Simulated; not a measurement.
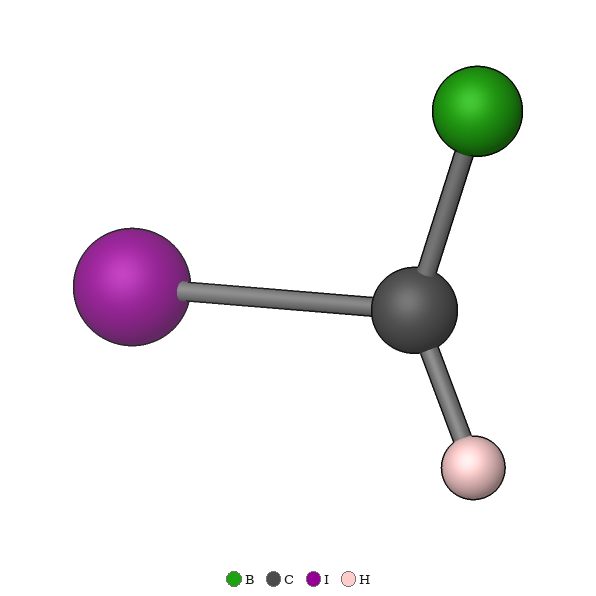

State: charge −1, singlet. Computed geometry: PBE0-D4/def2-TZVPD optimisation. No frequency run is at hand to confirm it as a minimum. Properties computed with RKS PBE0-D4/def2-TZVPPD, core potentials on I.

Predict the main results.

The species is CHBI⁻.
- HOMO energy (Kohn–Sham orbital): −0.65 eV

Run time: the PBE0-D4/def2-TZVPPD run behind this (4 atoms in its input) took 2.1 s on 2 threads of Arm Neoverse V1. The host was shared, so the time is rough. The program was a development build.
